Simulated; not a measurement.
## Two runs on BSi2H6

System: BSi2H6, charge +1.
Method of the first run: RKS PBE-D4/def2-TZVPP.

The geometry comes from this level: PBE0-D4/def2-TZVP. Text and figures count atoms from 1; the logs count them from 0 in places.

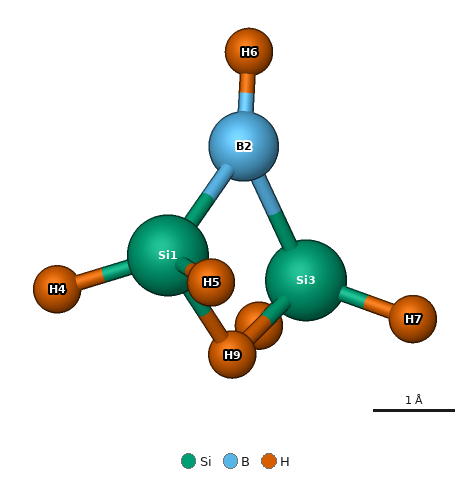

The structure as given in the input (ball-and-stick view, seen at a tilt; atoms are numbered from 1 in the order of the input). Bond lengths as drawn: B–H 1.18 Å, B–Si 2.00 Å and H–Si 1.48 to 1.69 Å.

**Input file, the first run**
```yaml
crystal:
  periodic: [false, false, false]
  atoms:
    - {symbol: Si, position_ang: [-1.007891, 0.594582, -0.578069]}
    - {symbol: B, position_ang: [0.984481, 0.726409, -0.620077]}
    - {symbol: Si, position_ang: [0.796602, -0.750554, 0.711088]}
    - {symbol: H, position_ang: [-1.712679, -0.189693, -1.613198]}
    - {symbol: H, position_ang: [-1.784896, 1.520464, 0.271799]}
    - {symbol: H, position_ang: [1.830594, 1.351015, -1.152839]}
    - {symbol: H, position_ang: [0.851966, -0.446938, 2.156086]}
    - {symbol: H, position_ang: [0.924210, -2.154679, 0.268943]}
    - {symbol: H, position_ang: [-0.882386, -0.650596, 0.556256]}
basis:
  gaussian: {orbitals: def2-TZVPP}
total_charge: 1
hamiltonian: {xc: pbe, dispersion: d4}
```

Launched with:
```bash
dft run in.yaml --threads 2 --pin off --events-out ev --progress --plain --max-ram 4352MiB
```

Hardware: 2 threads of Arm Neoverse V2, 23 GiB of memory available, shared host.

**Output (the first run)**
```
Functional definition: PBE
  parameter kappa = 0.804
  parameter beta = 0.06672455060314922
  exchange = pbe_x(kappa = kappa, mu = beta*pi^2/3)
  correlation = pbe_c(beta = beta)
1099 factors; their error is unknown
mean field evaluation 1: about -16506.3910 eV, gradient 3.5e1 eV
mean field evaluation 2: about -16503.1704 eV, gradient 4.4e1 eV
mean field evaluation 4: about -16510.6417 eV, gradient 1.9e0 eV
mean field evaluation 8: about -16510.6528 eV, gradient 2.1e-2 eV
mean field -16510.61466979 eV, -606.7538978181 hartree, gradient 7.9e-5 eV, S^2 0.000000; 0 other end points of the search recorded, 0 dependent functions left out
reference -16510.61472037 eV, -606.7538996771 hartree; 19, 19 occupied and 180, 180 virtual orbitals, 1099 factors
Total energy: -16510.76477289 eV, -606.7594140055 hartree
```

The input of the second run differs as follows (lines with − go, lines with + come):
```diff
-    - {symbol: Si, position_ang: [-1.007891, 0.594582, -0.578069]}
-    - {symbol: B, position_ang: [0.984481, 0.726409, -0.620077]}
-    - {symbol: Si, position_ang: [0.796602, -0.750554, 0.711088]}
-    - {symbol: H, position_ang: [-1.712679, -0.189693, -1.613198]}
-    - {symbol: H, position_ang: [-1.784896, 1.520464, 0.271799]}
-    - {symbol: H, position_ang: [1.830594, 1.351015, -1.152839]}
-    - {symbol: H, position_ang: [0.851966, -0.446938, 2.156086]}
-    - {symbol: H, position_ang: [0.924210, -2.154679, 0.268943]}
-    - {symbol: H, position_ang: [-0.882386, -0.650596, 0.556256]}
+    - {symbol: Si, position_ang: [-1.007963, 0.594954, -0.577687]}
+    - {symbol: B, position_ang: [0.984489, 0.726815, -0.619671]}
+    - {symbol: Si, position_ang: [0.796627, -0.750646, 0.711055]}
+    - {symbol: H, position_ang: [-1.711476, -0.189166, -1.613849]}
+    - {symbol: H, position_ang: [-1.786197, 1.519737, 0.272301]}
+    - {symbol: H, position_ang: [1.830696, 1.351028, -1.152838]}
+    - {symbol: H, position_ang: [0.851682, -0.447114, 2.156113]}
+    - {symbol: H, position_ang: [0.924473, -2.154704, 0.268698]}
+    - {symbol: H, position_ang: [-0.882329, -0.650906, 0.555878]}
```

Predict how the results change.

The energy is the same within 0.01 kcal/mol.

**Output (the second run)**
```
Functional definition: PBE
  parameter kappa = 0.804
  parameter beta = 0.06672455060314922
  exchange = pbe_x(kappa = kappa, mu = beta*pi^2/3)
  correlation = pbe_c(beta = beta)
1099 factors; their error is unknown
mean field evaluation 1: about -16506.3915 eV, gradient 3.5e1 eV
mean field evaluation 2: about -16503.1712 eV, gradient 4.4e1 eV
mean field evaluation 4: about -16510.6417 eV, gradient 1.9e0 eV
mean field evaluation 8: about -16510.6528 eV, gradient 2.1e-2 eV
mean field -16510.61470412 eV, -606.7538990798 hartree, gradient 7.7e-5 eV, S^2 0.000000; 0 other end points of the search recorded, 0 dependent functions left out
reference -16510.61475471 eV, -606.7539009389 hartree; 19, 19 occupied and 180, 180 virtual orbitals, 1099 factors
Total energy: -16510.76480552 eV, -606.7594152044 hartree
```

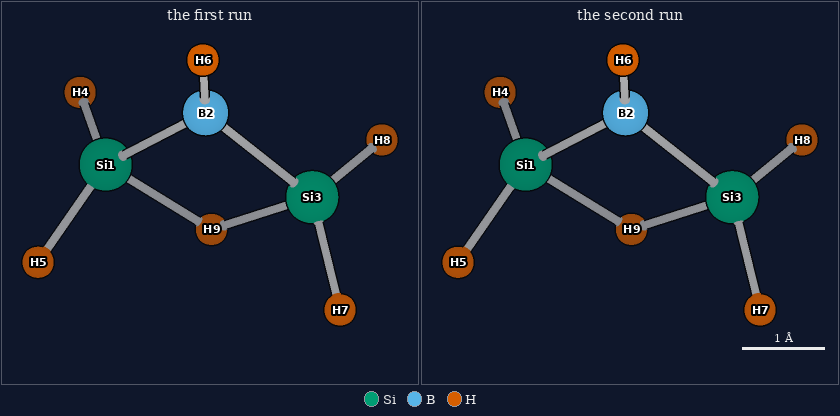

The two input geometries at one scale (ball-and-stick view, seen at a tilt). The atoms keep their places after the best rigid fit (all moves are under 0.005 Å).

**The two runs side by side**

```csv
quantity,the first run,the second run
outcome,converged,converged
total energy (hartree),−606.759414,−606.759415
basis functions,199,199
wall time (shared host),1.9 s,1.9 s
```
